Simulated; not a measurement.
# The crystal structure of CsPbBr₃

CsPbBr₃ in the tetragonal space group P4/mbm, with a = 8.111 Å and c = 5.959 Å. This is the relaxed structure, by PBEsol.

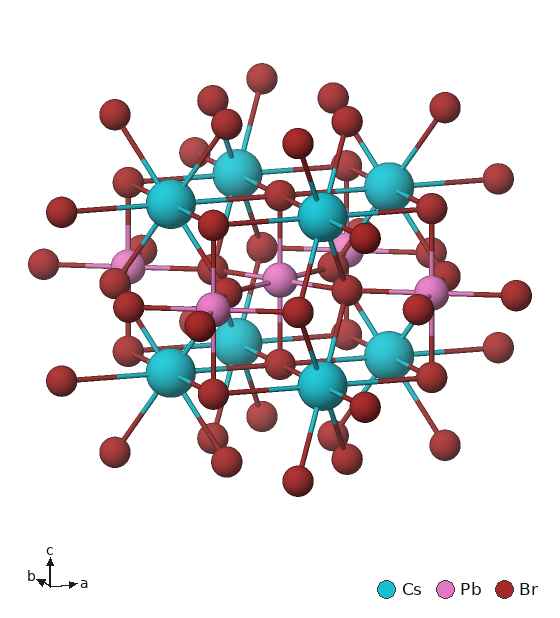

Atoms beyond the cell are drawn where they complete the neighbours of those inside.

Around each Cs lie eight Br, four at 3.65 Å and four at 4.06 Å. Each Pb has six Br neighbours, 2.96–2.98 Å away, at the corners of an octahedron. The PbBr₆ octahedra share corners with one another. Taken together, the bonds run through the whole crystal in three dimensions.

With 2 formula units in a cell of 392.0 Å³ the density is 4.91 g/cm³. This arrangement was built for the calculation; it isn't taken from a measured crystal.

Cost of the run (cell relaxation, PBEsol, CsPbBr3, 10 atoms, k-mesh 8×6×6, cutoff 420 eV): 62 s of wall time on 8 threads of Arm Neoverse V2, shared host.
